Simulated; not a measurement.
Ga: geometry relaxation (part 1 of 2)

The run: geometry relaxation of Ga (1 atom in the cell). Method and program: DFT PBE, scalar-relativistic, plane waves, PAW, no spin polarisation.

The structure was made by a generator, so it may or may not be a known phase. Figures and captions count atoms from 1; the log counts them from 0 in places.

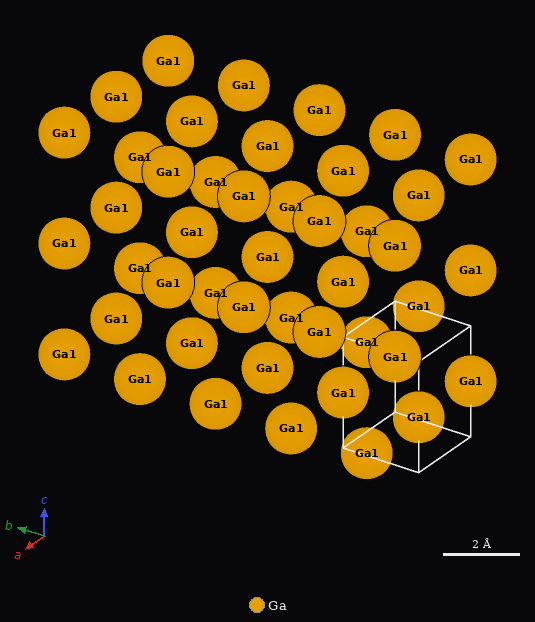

*The structure as given in the input (spheres-only view of the cell of the calculation, repeated 2 × 4 × 3, seen at an oblique angle; atoms are numbered from 1 in the order of the input). An atom can appear more than once, as a periodic image.*

The input
```yaml
crystal:
  lattice:
    - [2.44101694, 0.0, 0.0]
    - [0.0, 2.44101694, 0.0]
    - [0.0, 0.0, 3.3542209]
  atoms:
    - { symbol: Ga, position: [0.0, 0.0, 0.5] }
basis:
  ecutwfc: 420
kpoints:
  mp_grid: { grid: [8, 8, 6] }
hamiltonian:
  xc: pbe
scf:
  occupations: { method: gaussian, width: 0.1 }
  lower_state_search: "off"
output:
  forces: true
  stress: true
  eigenvalues: true
relax:
  adjacent_minimum: "off"
  f_tol: 0.04
  max_steps: 70
  cell: { stress_tol: 0.4 }
```

Machine: 1 thread of Arm Neoverse N1, 54 GiB of memory available, shared host.

Run as:
```bash
dft run input.yaml --threads 1 --pin off --max-ram 2560MiB --backend cpu --events-out ev --progress --plain --runs-dir out
```

Output
```
Engine: dft, aarch64-unknown-linux-gnu
Pseudopotentials: kind: paw
Pseudopotential: Ga, paw, valence charge 13, recommended cutoff 420 eV (normal), Ga.paw
Functional definition: PBE
  parameter kappa = 0.804
  parameter beta = 0.06672455060314922
  exchange = pbe_x(kappa = kappa, mu = beta*pi^2/3)
  correlation = pbe_c(beta = beta)
Crystal: 1 atoms, lattice volume = 19.986 Å³
Basis set: ecut = 420 eV, 379 PW (Γ), exchange–correlation on 36×36×48 points (8 copies of the dense FFT grid, shifted against one another)
Bands: 11, of which v1, the nominal top of the filled ones, is band 7 counted from 1 (6 counted from 0)
Symmetry: 16 space group operations
Space group: P4/mmm (ITA 123), of the structure as read, at distance tolerance 2.7e-5 Å
k-points: 60 of 384
Non-local potential: Ga, projectors of the file, l = 0: 2, l = 1: 2, l = 2: 3, l = 3: 1
PAW form: soft (Blöchl's): semilocal exchange-correlation on the pseudo side does not see the compensation charge
PAW one-centre angular grid: Ga, 590 points (default); XC on 64 Gauss nodes
Initial density: superposition of atomic densities (neutral atoms: chi_scale 0, normalization atom), corrected by the library's trained network
Initial wavefunctions: pseudopotential atomic-orbital guess
Functional: x = pbe(κ = 0.804, μ = 0.2195149727645171), c = pbe(β = 0.06672455060314922)
SCF iter   1: F=—  HF=-3782.567999 eV  |F-HF|=—  |Δ(HF+E_count)|=         —  Δρ=2.44e-3  dr2=1.70e-3  ethr=1.77e-3  ⟨swp⟩=4.8  Hψ=3907  notcnv=0
preconditioner: auto → none  [insulator: Δε(μ)=0.131 eV  Ē_g=22.015 eV  σ=0.100 eV  W_gap=0.59  n_scr=2 (ndim 8)  ℏωp=29.9 eV  f_vac=0.000  D(μ)=0.77/eV (n_scr^D=6)  ε∞_Penn≈2.9]
SCF iter   2: F=—  HF=-3782.567296 eV  |F-HF|=—  |Δ(HF+E_count)|=   7.03e-4  Δρ=7.01e-4  dr2=8.08e-5  ethr=1.31e-5  ⟨swp⟩=1.4  Hψ=1174  notcnv=0  defer=1
SCF iter   3: F=—  HF=-3782.567258 eV  |F-HF|=—  |Δ(HF+E_count)|=   3.76e-5  Δρ=3.48e-4  dr2=1.18e-5  ethr=6.22e-7  ⟨swp⟩=2.0  Hψ=1025  notcnv=0  defer=1
SCF iter   4: F=—  HF=-3782.567256 eV  |F-HF|=—  |Δ(HF+E_count)|=   2.23e-6  Δρ=1.03e-4  dr2=9.61e-7  ethr=9.08e-8  ⟨swp⟩=2.0  Hψ=1005  notcnv=0  defer=1
iter 5 did not close the SCF: its close was put off for the readings that it lacked (scf_convergence_deferred on its scf_iter line)
SCF iter   5: F=-3782.567258 eV  HF=-3782.567258 eV  |F-HF|=1.13e-7  |Δ(HF+E_count)|=   1.89e-6  Δρ=3.18e-5  dr2=9.29e-8  ethr=7.40e-9  ⟨swp⟩=2.1  Hψ=1021  notcnv=0  defer=1
SCF iter   6: F=-3782.567258 eV  HF=-3782.567258 eV  |F-HF|=1.06e-8  |Δ(HF+E_count)|=   3.57e-8  Δρ=1.14e-5  dr2=1.10e-8  ethr=7.15e-10  ⟨swp⟩=3.6  Hψ=2538  notcnv=0
SCF 1 converged in 6 iterations: F = -3782.567258 eV  dr2 = 1.10e-8
  greatest PAW one-centre occupation: 0.994 electrons in one spin orbital (limit 2), on the Ga atom at site 0 (counted from 0), in its partial waves of l = 2
relax step   1: F+E_penalty+E_count = -3782.56725800 eV  Δ(F+E_penalty+E_count) = +0.000e0 eV  max|allowed force component| = 0.000e0 eV/Å  Δτ_max = 0.0000 Å  P = +11.256 GPa  Ω = 19.986 Å³  (6 SCF iters, dr2 threshold 1.00e-7 eV, accepted)
Crystal: 1 atoms, lattice volume = 20.500 Å³
Basis set: ecut = 420 eV, 395 PW (Γ), exchange–correlation on 36×36×48 points (8 copies of the dense FFT grid, shifted against one another)
Initial density: handed on by an earlier stage of this run
Initial wavefunctions: those handed on with the density
iter 1 solved again at ethr=3.51e-5 eV; its pass at ethr=3.10e-3 eV (dr2=4.56e-3 eV) is discarded
SCF iter   1: F=—  HF=-3782.781026 eV  |F-HF|=—  |Δ(HF+E_count)|=         —  Δρ=4.57e-3  dr2=4.59e-3  ethr=3.51e-5  ⟨swp⟩=1.6  Hψ=6188  notcnv=0
preconditioner: auto → none  [insulator: Δε(μ)=0.101 eV  Ē_g=21.671 eV  σ=0.100 eV  W_gap=0.52  n_scr=6 (ndim 8)  ℏωp=29.6 eV  f_vac=0.000  D(μ)=0.59/eV (n_scr^D=2)  ε∞_Penn≈2.9]
SCF iter   2: F=—  HF=-3782.779646 eV  |F-HF|=—  |Δ(HF+E_count)|=   1.38e-3  Δρ=1.41e-3  dr2=4.40e-4  ethr=3.51e-5  ⟨swp⟩=1.4  Hψ=774  notcnv=0
SCF iter   3: F=—  HF=-3782.779534 eV  |F-HF|=—  |Δ(HF+E_count)|=   1.11e-4  Δρ=3.83e-4  dr2=1.82e-5  ethr=3.38e-6  ⟨swp⟩=2.1  Hψ=1022  notcnv=0
SCF iter   4: F=—  HF=-3782.779516 eV  |F-HF|=—  |Δ(HF+E_count)|=   1.81e-5  Δρ=1.34e-4  dr2=1.37e-6  ethr=1.40e-7  ⟨swp⟩=2.2  Hψ=1113  notcnv=0
SCF iter   5: F=—  HF=-3782.779518 eV  |F-HF|=—  |Δ(HF+E_count)|=   1.34e-6  Δρ=2.60e-5  dr2=5.82e-8  ethr=7.69e-10  ⟨swp⟩=5.3  Hψ=4251  notcnv=0
SCF iter   6: F=-3782.779518 eV  HF=-3782.779518 eV  |F-HF|=7.17e-10  |Δ(HF+E_count)|=   7.07e-8  Δρ=3.64e-6  dr2=1.00e-9  ethr=4.47e-10  ⟨swp⟩=5.8  Hψ=3310  notcnv=0
SCF 2 converged in 6 iterations: F = -3782.779518 eV  dr2 = 1.00e-9
relax step   2: F+E_penalty+E_count = -3782.77951774 eV  Δ(F+E_penalty+E_count) = -2.123e-1 eV  max|allowed force component| = 0.000e0 eV/Å  Δτ_max = 0.0000 Å  P = +4.573 GPa  Ω = 20.500 Å³  energy of the carried Pulay correction = -1.356e-4 eV  (6 SCF iters, dr2 threshold 1.00e-7 eV, accepted)
Crystal: 1 atoms, lattice volume = 20.410 Å³
Basis set: ecut = 420 eV, 391 PW (Γ), exchange–correlation on 36×36×48 points (8 copies of the dense FFT grid, shifted against one another)
iter 1 solved again at ethr=4.38e-5 eV; its pass at ethr=3.10e-3 eV (dr2=5.69e-3 eV) is discarded
SCF iter   1: F=—  HF=-3782.870048 eV  |F-HF|=—  |Δ(HF+E_count)|=         —  Δρ=4.38e-3  dr2=5.69e-3  ethr=4.38e-5  ⟨swp⟩=2.0  Hψ=6624  notcnv=0
preconditioner: auto → none  [metal: Δε(μ)=0.053 eV  Ē_g=21.549 eV  σ=0.100 eV  W_gap=0.29  n_scr=6 (ndim 8)  ℏωp=29.6 eV  f_vac=0.000  D(μ)=0.50/eV (n_scr^D=2)]
SCF iter   2: F=—  HF=-3782.868206 eV  |F-HF|=—  |Δ(HF+E_count)|=   1.84e-3  Δρ=1.67e-3  dr2=7.31e-4  ethr=4.38e-5  ⟨swp⟩=1.2  Hψ=671  notcnv=0
SCF iter   3: F=—  HF=-3782.868006 eV  |F-HF|=—  |Δ(HF+E_count)|=   2.00e-4  Δρ=1.74e-4  dr2=5.75e-6  ethr=5.63e-6  ⟨swp⟩=1.9  Hψ=813  notcnv=0
SCF iter   4: F=—  HF=-3782.868005 eV  |F-HF|=—  |Δ(HF+E_count)|=   1.20e-6  Δρ=9.05e-5  dr2=1.09e-6  ethr=4.42e-8  ⟨swp⟩=3.1  Hψ=1326  notcnv=0
SCF iter   5: F=—  HF=-3782.868004 eV  |F-HF|=—  |Δ(HF+E_count)|=   1.10e-6  Δρ=2.50e-5  dr2=1.32e-7  ethr=8.41e-9  ⟨swp⟩=3.0  Hψ=1353  notcnv=0
SCF iter   6: F=-3782.868004 eV  HF=-3782.868004 eV  |F-HF|=4.63e-9  |Δ(HF+E_count)|=   1.72e-9  Δρ=3.49e-6  dr2=3.89e-9  ethr=7.69e-10  ⟨swp⟩=7.0  Hψ=3816  notcnv=0
SCF 3 converged in 6 iterations: F = -3782.868004 eV  dr2 = 3.89e-9
relax step   3: F+E_penalty+E_count = -3782.86800354 eV  Δ(F+E_penalty+E_count) = -8.849e-2 eV  max|allowed force component| = 0.000e0 eV/Å  Δτ_max = 0.0000 Å  P = +1.387 GPa  Ω = 20.410 Å³  energy of the carried Pulay correction = -9.354e-5 eV  (6 SCF iters, dr2 threshold 1.00e-7 eV, accepted)
Crystal: 1 atoms, lattice volume = 19.861 Å³
Basis set: ecut = 420 eV, 389 PW (Γ), exchange–correlation on 36×36×48 points (8 copies of the dense FFT grid, shifted against one another)
iter 1 solved again at ethr=5.95e-5 eV; its pass at ethr=3.10e-3 eV (dr2=7.74e-3 eV) is discarded
SCF iter   1: F=—  HF=-3782.897107 eV  |F-HF|=—  |Δ(HF+E_count)|=         —  Δρ=4.89e-3  dr2=7.66e-3  ethr=5.95e-5  ⟨swp⟩=2.0  Hψ=6817  notcnv=0
preconditioner: auto → none  [metal: Δε(μ)=0.008 eV  Ē_g=21.640 eV  σ=0.100 eV  W_gap=0.05  n_scr=6 (ndim 8)  ℏωp=30.0 eV  f_vac=0.000  D(μ)=1.13/eV (n_scr^D=6)]
SCF iter   2: F=—  HF=-3782.894834 eV  |F-HF|=—  |Δ(HF+E_count)|=   2.27e-3  Δρ=1.38e-3  dr2=5.62e-4  ethr=5.89e-5  ⟨swp⟩=1.3  Hψ=699  notcnv=0
SCF iter   3: F=—  HF=-3782.894749 eV  |F-HF|=—  |Δ(HF+E_count)|=   8.56e-5  Δρ=2.19e-4  dr2=8.35e-6  ethr=4.32e-6  ⟨swp⟩=2.1  Hψ=843  notcnv=0
SCF iter   4: F=—  HF=-3782.894741 eV  |F-HF|=—  |Δ(HF+E_count)|=   7.45e-6  Δρ=9.89e-5  dr2=2.98e-6  ethr=6.42e-8  ⟨swp⟩=3.0  Hψ=1245  notcnv=0
SCF iter   5: F=—  HF=-3782.894741 eV  |F-HF|=—  |Δ(HF+E_count)|=   7.99e-7  Δρ=3.85e-5  dr2=4.53e-7  ethr=2.29e-8  ⟨swp⟩=2.0  Hψ=1014  notcnv=0
SCF iter   6: F=-3782.894740 eV  HF=-3782.894740 eV  |F-HF|=5.76e-10  |Δ(HF+E_count)|=   1.35e-7  Δρ=3.44e-6  dr2=2.03e-9  ethr=7.69e-10  ⟨swp⟩=7.5  Hψ=3903  notcnv=0
SCF 4 converged in 6 iterations: F = -3782.894740 eV  dr2 = 2.03e-9
relax step   4: F+E_penalty+E_count = -3782.89474042 eV  Δ(F+E_penalty+E_count) = -2.674e-2 eV  max|allowed force component| = 0.000e0 eV/Å  Δτ_max = 0.0000 Å  P = +1.877 GPa  Ω = 19.861 Å³  energy of the carried Pulay correction = +8.507e-5 eV  (6 SCF iters, dr2 threshold 1.00e-7 eV, accepted)
Crystal: 1 atoms, lattice volume = 19.687 Å³
iter 1 solved again at ethr=3.61e-5 eV; its pass at ethr=3.10e-3 eV (dr2=4.70e-3 eV) is discarded
SCF iter   1: F=—  HF=-3782.930558 eV  |F-HF|=—  |Δ(HF+E_count)|=         —  Δρ=3.99e-3  dr2=4.61e-3  ethr=3.61e-5  ⟨swp⟩=2.2  Hψ=7326  notcnv=0
preconditioner: auto → none  [insulator: Δε(μ)=0.108 eV  Ē_g=21.663 eV  σ=0.100 eV  W_gap=0.50  n_scr=6 (ndim 8)  ℏωp=30.2 eV  f_vac=0.000  D(μ)=0.43/eV (n_scr^D=0)  ε∞_Penn≈2.9]
SCF iter   2: F=—  HF=-3782.929245 eV  |F-HF|=—  |Δ(HF+E_count)|=   1.31e-3  Δρ=1.63e-3  dr2=7.35e-4  ethr=3.55e-5  ⟨swp⟩=1.1  Hψ=670  notcnv=0
SCF iter   3: F=—  HF=-3782.929081 eV  |F-HF|=—  |Δ(HF+E_count)|=   1.64e-4  Δρ=1.79e-4  dr2=6.42e-6  ethr=5.65e-6  ⟨swp⟩=2.1  Hψ=839  notcnv=0
SCF iter   4: F=—  HF=-3782.929079 eV  |F-HF|=—  |Δ(HF+E_count)|=   1.72e-6  Δρ=7.46e-5  dr2=1.48e-6  ethr=4.94e-8  ⟨swp⟩=3.1  Hψ=1326  notcnv=0
SCF iter   5: F=—  HF=-3782.929079 eV  |F-HF|=—  |Δ(HF+E_count)|=   4.48e-7  Δρ=2.65e-5  dr2=1.72e-7  ethr=1.14e-8  ⟨swp⟩=2.5  Hψ=1073  notcnv=0
SCF iter   6: F=-3782.929079 eV  HF=-3782.929079 eV  |F-HF|=1.91e-9  |Δ(HF+E_count)|=   6.64e-8  Δρ=4.27e-6  dr2=3.39e-9  ethr=7.69e-10  ⟨swp⟩=7.7  Hψ=4054  notcnv=0
SCF 5 converged in 6 iterations: F = -3782.929079 eV  dr2 = 3.39e-9
relax step   5: F+E_penalty+E_count = -3782.92907867 eV  Δ(F+E_penalty+E_count) = -3.434e-2 eV  max|allowed force component| = 0.000e0 eV/Å  Δτ_max = 0.0000 Å  P = +1.476 GPa  Ω = 19.687 Å³  energy of the carried Pulay correction = +1.536e-4 eV  (6 SCF iters, dr2 threshold 1.00e-7 eV, accepted)
Crystal: 1 atoms, lattice volume = 20.317 Å³
iter 1 solved again at ethr=7.24e-7 eV; its pass at ethr=3.10e-3 eV (dr2=9.42e-5 eV) is discarded
SCF iter   1: F=—  HF=-3782.931063 eV  |F-HF|=—  |Δ(HF+E_count)|=         —  Δρ=9.10e-4  dr2=1.44e-4  ethr=7.24e-7  ⟨swp⟩=3.7  Hψ=7212  notcnv=0
preconditioner: auto → none  [metal: Δε(μ)=0.123 eV  Ē_g=21.461 eV  σ=0.100 eV  W_gap=0.48  n_scr=6 (ndim 8)  ℏωp=29.7 eV  f_vac=0.000  D(μ)=0.47/eV (n_scr^D=0)]
SCF iter   2: F=—  HF=-3782.931027 eV  |F-HF|=—  |Δ(HF+E_count)|=   3.54e-5  Δρ=3.14e-4  dr2=1.37e-5  ethr=7.24e-7  ⟨swp⟩=2.6  Hψ=1172  notcnv=0
SCF iter   3: F=—  HF=-3782.931024 eV  |F-HF|=—  |Δ(HF+E_count)|=   3.27e-6  Δρ=1.39e-4  dr2=2.83e-6  ethr=1.06e-7  ⟨swp⟩=2.5  Hψ=1045  notcnv=0
SCF iter   4: F=—  HF=-3782.931023 eV  |F-HF|=—  |Δ(HF+E_count)|=   1.32e-6  Δρ=2.95e-5  dr2=1.26e-7  ethr=2.17e-8  ⟨swp⟩=2.2  Hψ=1097  notcnv=0
SCF iter   5: F=-3782.931023 eV  HF=-3782.931023 eV  |F-HF|=3.05e-8  |Δ(HF+E_count)|=   1.19e-7  Δρ=1.68e-5  dr2=2.99e-8  ethr=7.69e-10  ⟨swp⟩=7.2  Hψ=3901  notcnv=0
SCF 6 converged in 5 iterations: F = -3782.931023 eV  dr2 = 2.99e-8
relax step   6: F+E_penalty+E_count = -3782.93102267 eV  Δ(F+E_penalty+E_count) = -1.944e-3 eV  max|allowed force component| = 0.000e0 eV/Å  Δτ_max = 0.0000 Å  P = -0.398 GPa  Ω = 20.317 Å³  energy of the carried Pulay correction = -3.514e-5 eV  (5 SCF iters, dr2 threshold 1.00e-7 eV, accepted)
Crystal: 1 atoms, lattice volume = 20.149 Å³
iter 1 solved again at ethr=4.48e-7 eV; its pass at ethr=3.10e-3 eV (dr2=5.82e-5 eV) is discarded
```

The PBE cell relaxation behind this took 21 s of wall time on one thread of Arm Neoverse N1. The machine was shared, and the program was a development build.
